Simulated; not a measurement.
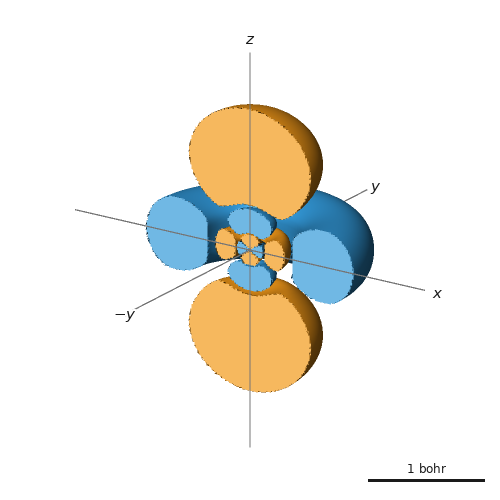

Fig. 1: The 5d(z²) orbital of down spin. The surface of constant |ψ| that holds about 85 % of the electron is drawn, orange where ψ is positive and blue where it is negative, with the half in front of the xz plane cut away and the cut face painted. The radial function comes from the spherical calculation and is multiplied by a real spherical harmonic; the overall sign is chosen so that the largest lobe of P(r) is positive; at the scalar-relativistic level it is the large component. It has two nodal cones about z and 2 radial nodes, at r = 0.145 and 0.392 bohr. The outermost maximum of P² lies at 0.716 bohr, ⟨r⟩ = 0.789 bohr, 90 % of the charge lies within 1.15 bohr, and the eigenvalue is −136.1 eV, with 5 electrons in the shell for this spin.

# Atomic calculation, with input and output: Bk²⁺

The Bk²⁺ ion in the configuration [Rn] 5f9 (5f: 6 up, 3 down). Computed at this level: scalar-relativistic Kohn-Sham, SCAN, spin-polarised, spherical densities, finite nucleus (the in-house radial solver).

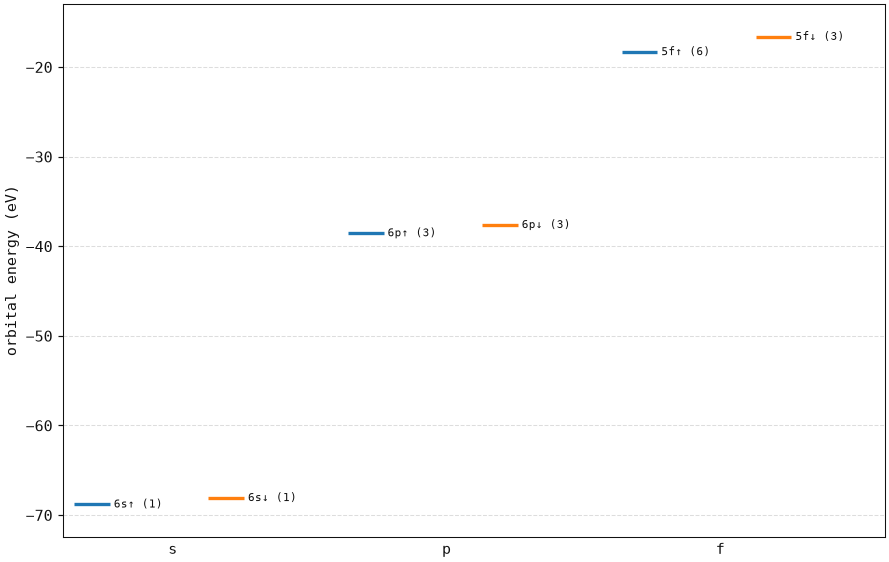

Fig. 2: The outer levels are drawn by angular momentum (occupations in brackets, up spins at the left of each column and down spins at the right). The highest occupied level is 5f down at −16.6 eV. The highest 4 occupied levels, from the top down, are 5f down (−16.6 eV), 5f up (−18.3 eV), 6p down (−37.6 eV), 6p up (−38.5 eV). The largest exchange splitting (down less up) among the shells drawn in both spins is that of 5f, 1.69 eV.

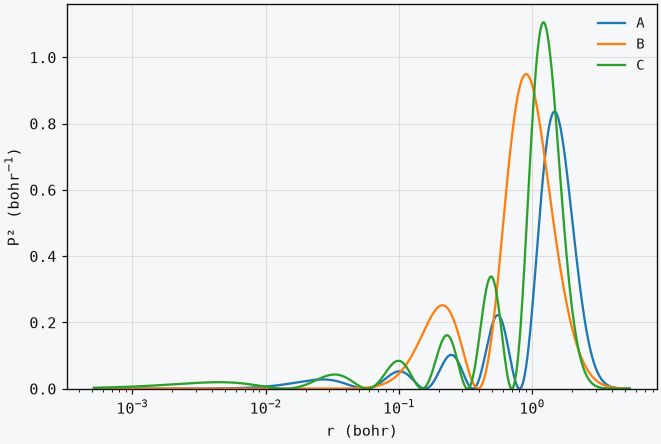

Fig. 3: The radial probability densities P² of 6s up, 5f up and 6p up. A is 6p up; B is 5f up; C is 6s up. 5f up: outer maximum at 0.900 bohr, ⟨r⟩ = 1.21 bohr, 1 node, eigenvalue −18.3 eV; 6s up: outer maximum at 1.22 bohr, ⟨r⟩ = 1.34 bohr, 5 nodes, eigenvalue −68.8 eV; 6p up: outer maximum at 1.47 bohr, ⟨r⟩ = 1.67 bohr, 4 nodes, eigenvalue −38.5 eV.

These pictures come from the run below.

**Input file**
```
Z 97
configuration [Rn] 5f6 5f3
relativity scalar-relativistic
functional scan,scan
spin polarised
nucleus finite rms 5.8153 fm
c 137.035999084
```

Energies in input and log are in hartree, lengths in bohr (the nuclear radius in fm).

**The program's output**
```
1s      1   1.0000       -4858.63645779
2s      1   1.0000        -929.20214576
2p      1   3.0000        -757.02616676
3s      1   1.0000        -239.55978219
3p      1   3.0000        -192.18976557
3d      1   5.0000        -154.21856918
4s      1   1.0000         -63.58297903
4p      1   3.0000         -48.09359751
4d      1   5.0000         -33.57319239
4f      1   7.0000         -18.66266390
5s      1   1.0000         -14.84339154
5p      1   3.0000          -9.95444557
5d      1   5.0000          -5.06582571
5f      1   6.0000          -0.67322906
6s      1   1.0000          -2.52857724
6p      1   3.0000          -1.41637851
1s      2   1.0000       -4858.63669478
2s      2   1.0000        -929.20115874
2p      2   3.0000        -757.02530099
3s      2   1.0000        -239.54805038
3p      2   3.0000        -192.17621624
3d      2   5.0000        -154.20632300
4s      2   1.0000         -63.57306968
4p      2   3.0000         -48.08499007
4d      2   5.0000         -33.56263562
4f      2   7.0000         -18.64575102
5s      2   1.0000         -14.79674886
5p      2   3.0000          -9.89641988
5d      2   5.0000          -5.00121590
5f      2   3.0000          -0.61104484
6s      2   1.0000          -2.50204215
6p      2   3.0000          -1.38243711
Etot -32052.233741280652
Ekin 38549.644584032256
Encl -81874.65992276877
Eh 11793.863568695999
Exc -521.081971240136
err 1.9084120335304046e-06
it 13
```

**Orbitals**

```
orbital  occupation  energy (eV)  ⟨r⟩ (bohr)  outer maximum (bohr)
1s down           1    −132210.2     0.01260               0.00736
  1s up           1    −132210.2     0.01260               0.00736
  2s up           1     −25284.9     0.05282                0.0444
2s down           1     −25284.9     0.05282                0.0444
  2p up           3     −20599.7     0.04999                0.0386
2p down           3     −20599.7     0.04999                0.0386
  3s up           1      −6518.8      0.1364                 0.126
3s down           1      −6518.4      0.1364                 0.126
  3p up           3      −5229.7      0.1419                 0.130
3p down           3      −5229.4      0.1419                 0.130
  3d up           5      −4196.5      0.1295                 0.107
3d down           5      −4196.2      0.1295                 0.107
  4s up           1      −1730.2      0.2937                 0.280
4s down           1      −1729.9      0.2937                 0.280
  4p up           3      −1308.7      0.3184                 0.302
4p down           3      −1308.5      0.3184                 0.302
  4d up           5     −913.573      0.3297                 0.304
4d down           5     −913.286      0.3297                 0.305
  4f up           7     −507.837      0.3216                 0.262
4f down           7     −507.377      0.3215                 0.262
  5s up           1     −403.909      0.6023                 0.575
5s down           1     −402.640      0.6018                 0.574
  5p up           3     −270.874      0.6793                 0.642
5p down           3     −269.295      0.6791                 0.641
  5d up           5     −137.848      0.7879                 0.717
5d down           5     −136.090      0.7888                 0.716
  6s up           1      −68.806       1.336                  1.22
6s down           1      −68.084       1.336                  1.21
  6p up           3      −38.542       1.674                  1.47
6p down           3      −37.618       1.681                  1.48
  5f up           6      −18.319       1.212                 0.900
5f down           3      −16.627       1.234                 0.904
```

**Slater integrals of the outer shells (hartree)**

```csv
integral,value
"F0(5f,5f)",0.7560
"F2(5f,5f)",0.3695
"F4(5f,5f)",0.2393
"F6(5f,5f)",0.1750
"F0(5f,6p)",0.6045
"F2(5f,6p)",0.2671
"G2(5f,6p)",0.1809
"G4(5f,6p)",0.1319
"F0(5f,6s)",0.7020
"G3(5f,6s)",0.2220
"F0(6p,6p)",0.5379
"F2(6p,6p)",0.2946
"F0(6p,6s)",0.5912
"G1(6p,6s)",0.3638
```

**Results in brief**

- outcome: converged
- total energy: −32052.2337 hartree
- kinetic energy: 38549.6446 hartree
- electron–nucleus energy: −81874.6599 hartree
- Hartree energy: 11793.8636 hartree
- exchange–correlation energy: −521.081971 hartree
- radius at density 0.001 e/bohr³: 3.60 bohr
- SCF iterations: 13
- hardware: 1 CPU thread, shared host

Time and hardware: the run behind this took 0.31 s on one thread (processor not recorded).
